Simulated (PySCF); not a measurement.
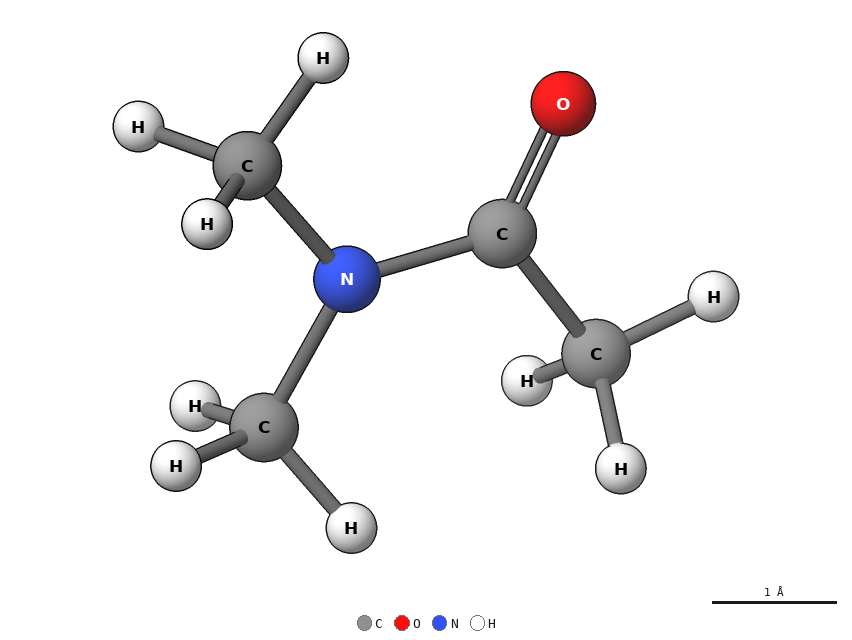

Rendered structure (ball-and-stick style). Multiple sticks mark multiple bonds (one Kekulé form).

The computed structure is the end point of a GFN2-xTB optimisation. No frequency run is at hand to confirm it as a minimum.

Question: What is the molecular formula?

Answer: C4H9NO, 15 atoms: 4 carbon, 9 hydrogen, 1 nitrogen and 1 oxygen.

Question: Name some functional groups or characteristic bonds that it holds.

Answer: Among them: amide.

Question: Count the bonded pairs by element.

Answer: 9 C–H, 3 C–N, 1 C–C, 1 C–O.

Question: Write the SMILES.

Answer: CC(=O)N(C)C

The parts below concern this one geometry. Atoms keep their numbers from picture to picture.

**Geometry**

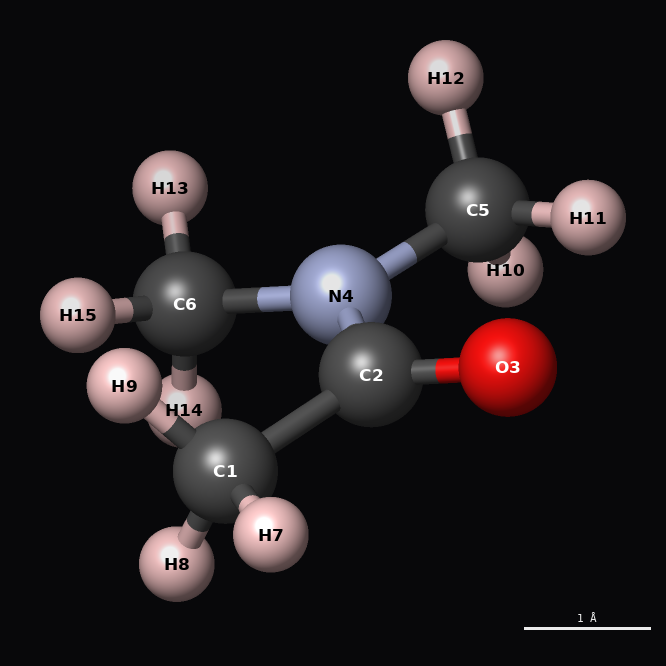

No frequency run is at hand to confirm it as a minimum.

Give the bond lengths.

```json
{"bond": "C1–C2", "length (Å)": "1.514", "order": "single"}
{"bond": "C1–H7", "length (Å)": "1.086", "order": "single"}
{"bond": "C1–H8", "length (Å)": "1.087", "order": "single"}
{"bond": "C1–H9", "length (Å)": "1.088", "order": "single"}
{"bond": "C2–O3", "length (Å)": "1.216", "order": "double"}
{"bond": "C2–N4", "length (Å)": "1.356", "order": "single"}
{"bond": "N4–C5", "length (Å)": "1.445", "order": "single"}
{"bond": "N4–C6", "length (Å)": "1.441", "order": "single"}
{"bond": "C5–H10", "length (Å)": "1.093", "order": "single"}
{"bond": "C5–H11", "length (Å)": "1.088", "order": "single"}
{"bond": "C5–H12", "length (Å)": "1.092", "order": "single"}
{"bond": "C6–H13", "length (Å)": "1.091", "order": "single"}
{"bond": "C6–H14", "length (Å)": "1.096", "order": "single"}
{"bond": "C6–H15", "length (Å)": "1.087", "order": "single"}
```

**Dipole moment**

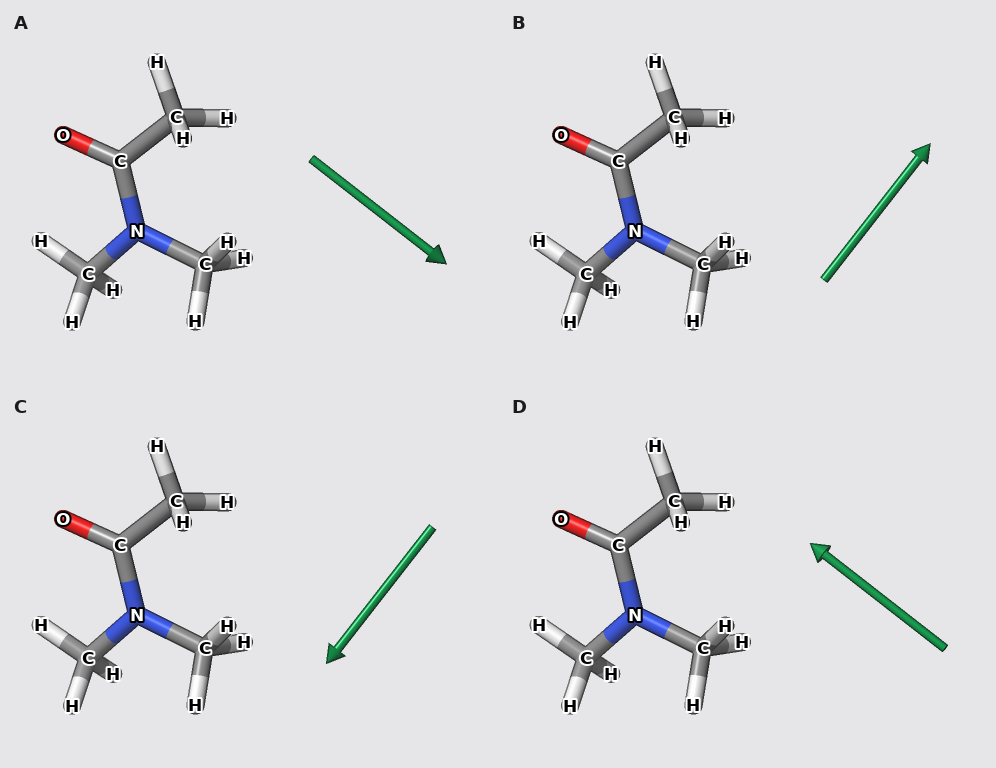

The same molecule four times, each with an arrow. No frequency run is at hand to confirm it as a minimum. Method: PBE0/pcSseg-1, gas phase (PySCF 2.14.0).

Question: Which arrow points along the dipole moment, from the negative to the positive end?

Answer: A. The dipole moment is 3.99 D.

**Excitation**

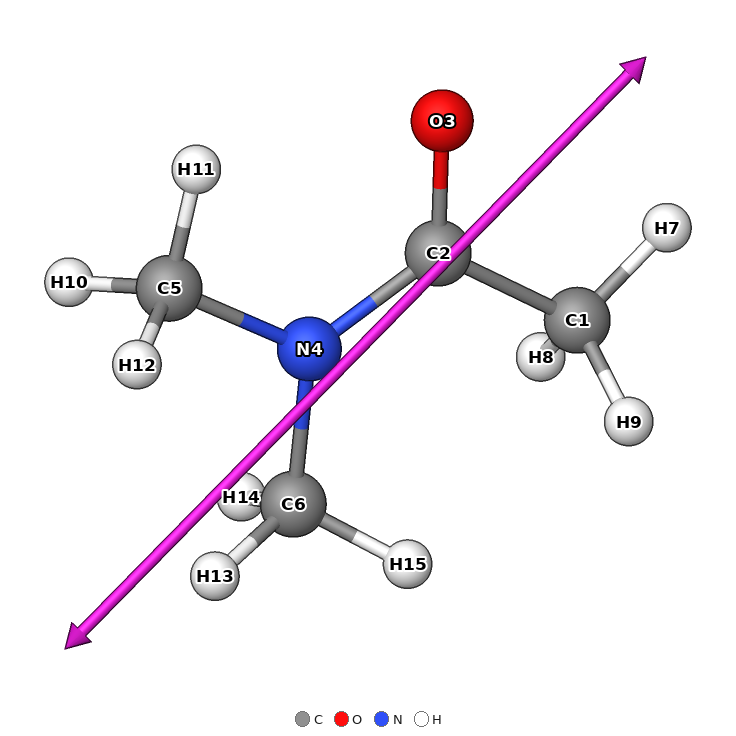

The double arrow shows the direction of the transition dipole to excited singlet state 4 (its length means nothing). No frequency run is at hand to confirm it as a minimum. Properties computed with TDDFT CAM-B3LYP/def2-SVPD, vertical, gas phase, core orbitals frozen in the response (PySCF 2.14.0).

Question: Give its energy, strength and character.

Answer: 7.10 eV (175 nm), oscillator strength 0.26, mainly HOMO → LUMO+2 (weight 0.88); transition dipole 3.09 D.

**Quadrupole coupling**

No frequency run is at hand to confirm it as a minimum. Electric field gradients from the ground-state density, PBE0/pcSseg-1 (PySCF 2.14.0), non-relativistic apart from any core potentials.

Give the largest field-gradient component, the quadrupole coupling constant and the asymmetry for 17O at O3 (Q = −25.6 mb), 14N at N4 (Q = 20.44 mb).

```
atom  V_zz (a.u.)  e²qQ/h (MHz)     η
  O3       −1.620          9.74  0.06
  N4       −1.064         −5.11  0.10
```

**NMR shielding**

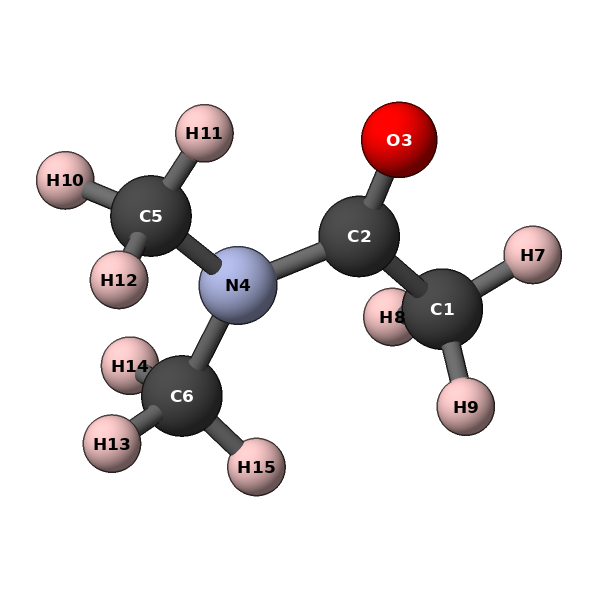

No frequency run is at hand to confirm it as a minimum. Properties computed with GIAO PBE0/pcSseg-1 NMR shielding, non-relativistic, gas phase (PySCF 2.14.0). Principal shieldings σ11 ≤ σ22 ≤ σ33, span Ω = σ33 − σ11, skew κ = 3(σiso − σ22)/Ω.

Give the shielding tensors of the N atoms.

```
atom   σ11    σ22    σ33   σiso      Ω      κ
  N4  42.3  169.7  243.3  151.8  201.0  −0.27
```

Shieldings and span in ppm.

Wall time of the runs with 15 atoms in the input: PBE0/pcSseg-1 NMR shielding, 15 s; TDDFT CAM-B3LYP/def2-SVPD, 32 s. They ran on one thread (processor not recorded). The times give a sense of scale, and aren't a controlled comparison.
